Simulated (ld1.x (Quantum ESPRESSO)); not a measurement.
**Lu: pseudopotential generation**

Lutetium (Lu, Z = 71), core [Kr] 4d10 5s2, reference valence 4f14 5p6 5d1 6s2 6p0, valence charge 23. Level asked for: RRKJ potential, LDA (PZ), scalar-relativistic, made with ld1.x (Quantum ESPRESSO) 7.5.

The input:
```
 &input
   title='Lu', zed=71., rel=1, dft='PZ', iswitch=3,
   config='[Xe] 4f14 5d1 6s2 6p0',
   nld=4, rlderiv=2.50, eminld=-4.0, emaxld=5.0, deld=0.02
 /
 &inputp
   pseudotype=2, tm=.false., lloc=0,
   nlcc=.true., rcore=0.35,
   file_pseudopw='Lu.UPF', file_wfcaegen='ae.wfc', file_wfcncgen='nc.wfc', file_beta='beta', file_chi='chi'
 /
4
5P  2  1   6.00   0.00  1.40  1.40  0.0
5D  3  2   1.00   0.00  1.75  1.75  0.0
4F  4  3  14.00   0.00  0.55  0.55  0.0
6S  1  0   2.00   0.00  2.30  2.30  0.0
 &test
   configts(1)='4f14 5p6 5d1 6s2 6p0'
 /
```

Hardware: 1 CPU thread, shared host.

Run as:
```bash
ld1.x < Lu.in > Lu.out
```

Log:
```
     Program LD1 v.7.5
     --------------------------- All-electron run ----------------------------

     Lu
     scalar relativistic calculation

     atomic number is 71.00
     dft =PZ   lsd =0 sic =0 latt =0  beta=0.20 tr2=1.0E-14
     Exchange-correlation= PZ
                           (   1   1   0   0   0   0   0)
     mesh =1271 r(mesh) = 100.71756 a.u. xmin = -7.00 dx = 0.01250
     1 Ry =  13.60569312 eV, c = 137.03599908

     n l     nl                  e(Ry)          e(Ha)          e(eV)
     1 0     1S 1( 2.00)     -4644.4885     -2322.2443    -63191.4853
     2 0     2S 1( 2.00)      -790.6852      -395.3426    -10757.8205
     2 1     2P 1( 6.00)      -695.8508      -347.9254     -9467.5328
     3 0     3S 1( 2.00)      -179.1452       -89.5726     -2437.3948
     3 1     3P 1( 6.00)      -150.6916       -75.3458     -2050.2635
     4 0     4S 1( 2.00)       -35.6144       -17.8072      -484.5583
     4 1     4P 1( 6.00)       -26.2734       -13.1367      -357.4673
     3 2     3D 1(10.00)      -116.4757       -58.2379     -1584.7330
     5 0     5S 1( 2.00)        -4.4972        -2.2486       -61.1876
     5 1     5P 1( 6.00)        -2.3358        -1.1679       -31.7797
     4 2     4D 1(10.00)       -14.0903        -7.0452      -191.7084
     4 3     4F 1(14.00)        -0.7208        -0.3604        -9.8068
     5 2     5D 1( 1.00)        -0.1411        -0.0705        -1.9191
     6 0     6S 1( 2.00)        -0.3534        -0.1767        -4.8077
     6 1     6P 1( 0.00)        -0.1029        -0.0514        -1.3995

     final scf error:  5.0E-15 reached in  33 iterations

     Etot =  -29109.052365 Ry,  -14554.526183 Ha, -396048.833585 eV

     Ekin =   31803.628170 Ry,   15901.814085 Ha,  432710.405079 eV
     Encl =  -71753.383830 Ry,  -35876.691915 Ha, -976254.520934 eV
     Eh   =   11423.360600 Ry,    5711.680300 Ha,  155422.738763 eV
     Exc  =    -582.657305 Ry,    -291.328653 Ha,   -7927.456492 eV

     normalization and overlap integrals

     s(1S/1S) =  1.000000  <r> =   0.0193  <r2> =    0.0005  r(max) =   0.0121
     s(2S/2S) =  1.000000  <r> =   0.0819  <r2> =    0.0079  r(max) =   0.0698
     s(2P/2P) =  1.000000  <r> =   0.0729  <r2> =    0.0065  r(max) =   0.0564
     s(3S/3S) =  1.000000  <r> =   0.2128  <r2> =    0.0518  r(max) =   0.1969
     s(3P/3P) =  1.000000  <r> =   0.2125  <r2> =    0.0523  r(max) =   0.1944
     s(4S/4S) =  1.000000  <r> =   0.4782  <r2> =    0.2583  r(max) =   0.4437
     s(4P/4P) =  1.000000  <r> =   0.5081  <r2> =    0.2939  r(max) =   0.4664
     s(3D/3D) =  1.000000  <r> =   0.1925  <r2> =    0.0435  r(max) =   0.1572
     s(5S/5S) =  1.000000  <r> =   1.1707  <r2> =    1.5449  r(max) =   1.0380
     s(5P/5P) =  1.000000  <r> =   1.3959  <r2> =    2.2236  r(max) =   1.1910
     s(4D/4D) =  1.000000  <r> =   0.5478  <r2> =    0.3485  r(max) =   0.4782
     s(4F/4F) =  1.000000  <r> =   0.7246  <r2> =    0.7014  r(max) =   0.4664
     s(5D/5D) =  1.000000  <r> =   2.8781  <r2> =   10.5858  r(max) =   1.8447
     s(6S/6S) =  1.000000  <r> =   3.6091  <r2> =   14.8717  r(max) =   3.0036
     s(6P/6P) =  1.000000  <r> =   5.2943  <r2> =   32.5320  r(max) =   4.3160

     ------------------------ End of All-electron run ------------------------

     --------------------- Generating NC pseudopotential ---------------------

      Generating local pot.: lloc=0, matching radius rcloc =   2.3000

      Computing core charge for nlcc:

       r > 0.35 : true rho core
       r < 0.35 : rho core = a sin(br)/r    a= 120.40  b=   5.08

      Integrated core pseudo-charge :  24.50

      Wfc   5P  rcut= 1.401  Estimated cut-off energy=       89.97 Ry
     l=   1 Node at 0.20186020
      This function has    1 nodes for 0 < r <    1.401

 %%%%%%%%%%%%%%%%%%%%%%%%%%%%%%%%%%%%%%%%%%%%%%%%%%%%%%%%%%%%%%%%%%%%%%%%%%%%%%
     Error in routine compute_phi (1):
     phi has nodes before r_c
 %%%%%%%%%%%%%%%%%%%%%%%%%%%%%%%%%%%%%%%%%%%%%%%%%%%%%%%%%%%%%%%%%%%%%%%%%%%%%%

     stopping ...
```

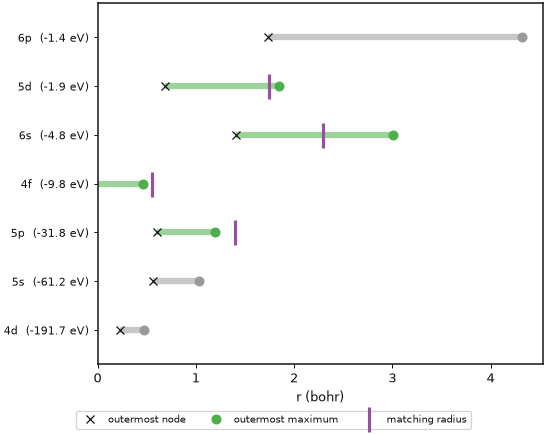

**Figure 1.** Outer shells of the all-electron reference atom: each bar runs from the outermost node (or the nucleus) to the outermost maximum of u(r); the tick is the radius chosen for the pseudo-wave. Shells without a tick have no pseudo-wave of their own. Levels, nodes and maxima are from ld1.x, scalar-relativistic.

- Radii against the shells: 5p: 1.40 bohr, outside the maximum; 4f: 0.55 bohr, outside the maximum; 6s: 2.30 bohr, between node and maximum; 5d: 1.75 bohr, between node and maximum.

Outcome:

| quantity | value |
| --- | --- |
| outcome | ended with an error |
| wall time | 0.8 s |

What went wrong:

The generator stopped with the message “compute_phi: phi has nodes before r_c”. In words: the RRKJ expansion in Bessel functions gave a pseudo-wave with a node inside its radius.
